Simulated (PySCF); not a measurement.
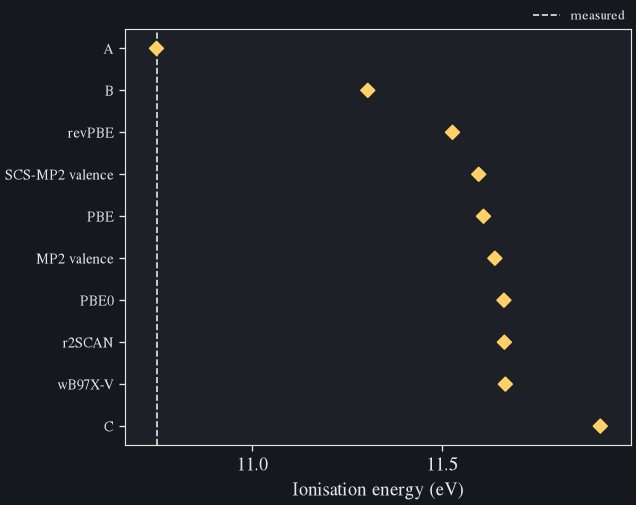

The ionisation energy of neutral radon ([Rn] → [Xe] 4f¹⁴ 5d¹⁰ 6s² 6p⁵) by several methods, in rising order. PySCF, aug-cc-pVQZ-PP plus 1 diffuse shell for each l with a 60-electron core potential, unrestricted single determinants, no spin-orbit coupling. Methods marked “valence” freeze 18 core electrons. The lettered entries are HF, LDA and M06 in some order.

Which letter is which method?

A is HF (10.75 eV); B is M06 (11.30 eV); C is LDA (11.92 eV). The values run from 10.75 eV (HF) to 11.92 eV (LDA). The measured value is 10.75 eV; nearest to it come HF (−0.00) and M06 (+0.56), furthest LDA (+1.17 eV).

Limits of the model: spin-orbit shift not estimated.
